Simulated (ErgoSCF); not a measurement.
# Two attempts at C5H12O (2-methyl-2-butanol)

Wanted: the energy of C5H12O (2-methyl-2-butanol), B3LYP/STO-3G.

The results are computed with ErgoSCF 3.8.

3 further runs of the same task are left out: 3 set aside as unsound or not needed.

## (1) Starting point

C5H12O: 18 atoms, total charge 0, spin state singlet. As SMILES, `CCC(C)(C)O`. The coordinates come from a GFN2-xTB relaxation. This is one conformer, not always the lowest.

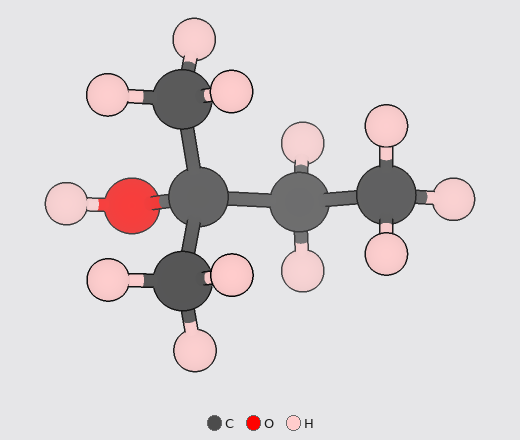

The structure, seen from a chosen angle (carbon dark grey, oxygen red, hydrogen pink).

## (2) The input as first written

Contents of input.xyz:

```xyz
18
C5H12O
C      1.139430    -0.893850    -1.358660
C     -0.316340    -0.629270    -1.001640
C     -0.552170     0.189940     0.277900
C      0.003920    -0.518780     1.517870
C      0.046020     1.597030     0.170740
O     -1.969510     0.279980     0.375140
H      1.186210    -1.478220    -2.274890
H      1.642240    -1.455750    -0.576010
H      1.680270     0.034190    -1.524190
H     -0.802650    -0.095330    -1.820000
H     -0.841470    -1.577950    -0.878110
H     -0.409530    -1.521680     1.590580
H     -0.268080     0.032450     2.417430
H      1.086820    -0.583520     1.473370
H     -0.224030     2.186840     1.046070
H     -0.338180     2.098690    -0.714000
H      1.129160     1.552990     0.111410
H     -2.192110     0.782240     1.166990
```

Contents of ergo.in:

```
set_nthreads(1)
molecule "input.xyz"
basis = "STO3-G"
tmpdir = "."
XC.type = "HiCu"
scf.max_number_of_iterations = 50
scf.output_mulliken_pop = 1
run "B3LYP-G"
```

Launch:

```console
$ ergo < ergo.in
```

The log of the run:

```text
INMA ERGO version 3.8
INMA  basis := STO3-G
INMA Basis really set to STO3-G
INMA  type := HiCu
INMA  max_number_of_iterations := 50
INMA  output_mulliken_pop := 1
INMA running B3LYP-G
ERIN error opening file 'STO3-G'
ERIN error in read_basisset_file for standard basis set.
ERMA error in basisInfo->add_basisfuncs_for_molecule for main basis set, Basis='STO3-G'
```

Standard output:

```text
line 8: RUN failed
line 8: Aborted.
```

It took 0.52 s on 1 thread of Intel Xeon Platinum 8259CL at 2.50GHz (Skylake/Cascade Lake), shared host; peak memory 0.27 GiB.

## (3) What went wrong

The program refused the input.

The log says `ERMA error in basisInfo->add_basisfuncs_for_molecule for main basis set, Basis='STO3-G'`. Cause: the input names a basis that the program doesn't know. To mend it: basis set STO-3G in place of STO3-G.

## (4) The mended input

Contents of mol.xyz:

```xyz
18
C5H12O
C      1.139430    -0.893850    -1.358660
C     -0.316340    -0.629270    -1.001640
C     -0.552170     0.189940     0.277900
C      0.003920    -0.518780     1.517870
C      0.046020     1.597030     0.170740
O     -1.969510     0.279980     0.375140
H      1.186210    -1.478220    -2.274890
H      1.642240    -1.455750    -0.576010
H      1.680270     0.034190    -1.524190
H     -0.802650    -0.095330    -1.820000
H     -0.841470    -1.577950    -0.878110
H     -0.409530    -1.521680     1.590580
H     -0.268080     0.032450     2.417430
H      1.086820    -0.583520     1.473370
H     -0.224030     2.186840     1.046070
H     -0.338180     2.098690    -0.714000
H      1.129160     1.552990     0.111410
H     -2.192110     0.782240     1.166990
```

Contents of input.ego:

```
set_nthreads(1)
molecule "mol.xyz"
scf.max_number_of_iterations = 150
basis = "STO-3G"
scf.output_mulliken_pop = 1
tmpdir = "."
XC.type = "HiCu"
run "B3LYP-G"
```

Launch:

```console
$ ergo input.ego
```

The log of the run:

```text
[...]
INDF Weighted mixed functional:
[...]
INSC Energy   1 =       -212.47681297710
[...]
INDE PURIFICATION CONVERGED after 32 iterations
[...]
INDE PURIFICATION CONVERGED after 31 iterations
[...]
INDE PURIFICATION CONVERGED after 19 iterations
[...]
INDE PURIFICATION CONVERGED after 19 iterations
[...]
INDE E(LUMO) - E(HOMO) <=          0.53273136353 =         14.49635896771 eV
[...]
INSC Energy  15 =       -269.56699643078  ( diff     -0.000000000001933 )
[...]
RESC CONVERGED after  15 iterations.
RESC FINAL ENERGY:       -269.56699643078
[...]
INSC SCF: dipole_moment_x [atomic units] =       0.31145391
INSC SCF: dipole_moment_y [atomic units] =       0.18859360
INSC SCF: dipole_moment_z [atomic units] =       0.31146529
[...]
```

Run time: 33 s. Hardware: 1 thread of Intel Xeon Platinum 8259CL at 2.50GHz (Skylake/Cascade Lake), shared host; peak memory 0.27 GiB.

## (5) What came out

Level: B3LYP/STO-3G.

```
     quantity          value
 total energy  -269.56700 Eh
dipole moment         1.22 D
```
